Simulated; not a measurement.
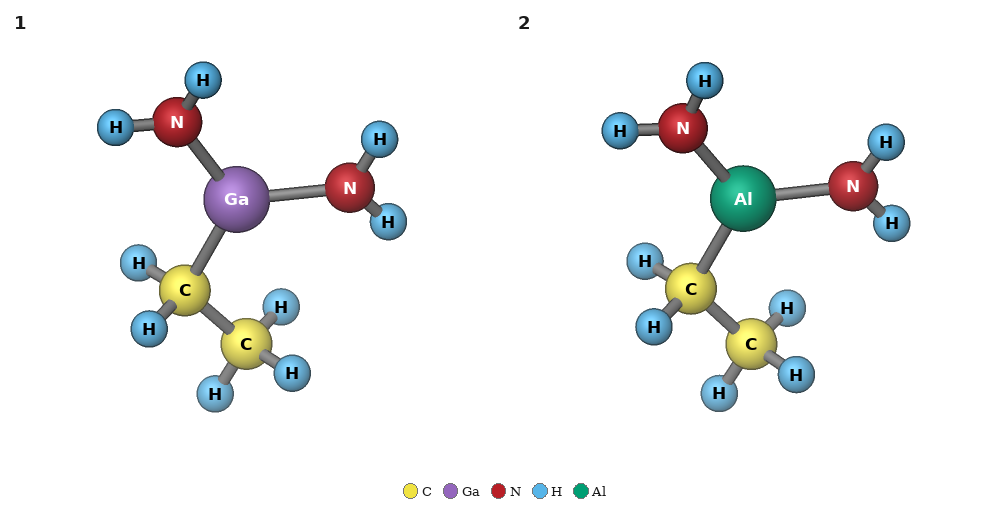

2 molecules with one skeleton, seen from the same side and at one scale. Each species is neutral and a spin singlet. Computed geometries: PBE0-D4/def2-TZVP optimisations, one conformation each. Properties computed with an electronic-structure code.

One atom differs, called X below: Ga in panel 1, Al in panel 2. Their formulas are C2H9GaN2 (`C[CH2][Ga]([NH2])[NH2]`), C2H9AlN2 (`C[CH2][Al]([NH2])[NH2]`).

### In which is the HOMO energy (Kohn–Sham orbital) higher (PBE-D4/def2-TZVPP)?

In panel 1 (X = Ga).

### In which is the dipole moment larger (PBE-D4/def2-TZVPP)?

In panel 2 (X = Al).

Give the values. With PBE0-D4/def2-TZVP: length of X–C (Å), mean length of X–N (Å), angle N–X–N (°), harmonic zero-point energy (kJ/mol). With PBE-D4/def2-TZVPP: dipole moment (D), HOMO energy (Kohn–Sham orbital) (eV), HOMO–LUMO gap (eV).

```
                            quantity  1 (Ga)  2 (Al)   2 − 1
                   length of X–C (Å)   1.967   1.958  −0.009
              mean length of X–N (Å)   1.824   1.774  −0.050
                     angle N–X–N (°)   116.0   118.9    +2.9
                   dipole moment (D)    0.19    0.62   +0.43
HOMO energy (Kohn–Sham orbital) (eV)   −5.16   −5.34   −0.18
                  HOMO–LUMO gap (eV)    4.76    4.89   +0.13
 harmonic zero-point energy (kJ/mol)   302.1   304.0    +1.9
```

Wall-clock times with 14 atoms in the input: PBE-D4/def2-TZVPP single point (2 runs), 2.2 to 3.6 s each; PBE0-D4/def2-TZVP relaxation, 29 s; PBE0-D4/def2-TZVP vibrational analysis (2 runs), 2.7 to 4.9 min each. They ran on 4 threads of Arm Neoverse V2 (where recorded). Each time covers all that its run computed. Some hosts were shared, so the times are rough. The program was a development build.
